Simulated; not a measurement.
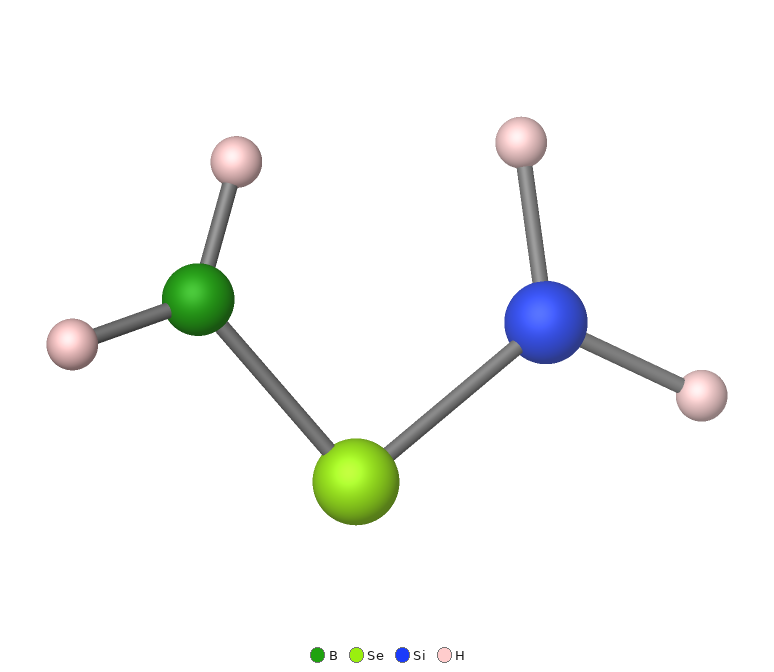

A ball-and-stick model of a molecule.

State: charge +1, singlet. The geometry was computed by an optimisation with PBE0-D4/def2-TZVP. No frequency run is at hand to confirm it as a minimum.

> Count the atoms of each element.

BH4SeSi(+), 7 atoms: 1 boron, 4 hydrogen, 1 selenium and 1 silicon.

> How many atoms are distinct by symmetry?

7: 1 B, 1 Se, 1 Si, 1 H, 1 H, 1 H, 1 H.

> Count the bonded pairs by element.

2 B–H, 2 Si–H, 1 B–Se, 1 Se–Si. Sticks follow a distance rule.

> Which point group does it belong to?

Cs.

The PBE0-D4/def2-TZVP run behind this (7 atoms in its input) needed 18 s of wall time on 2 threads of Arm Neoverse V1. The host was shared, and the program was a development build.
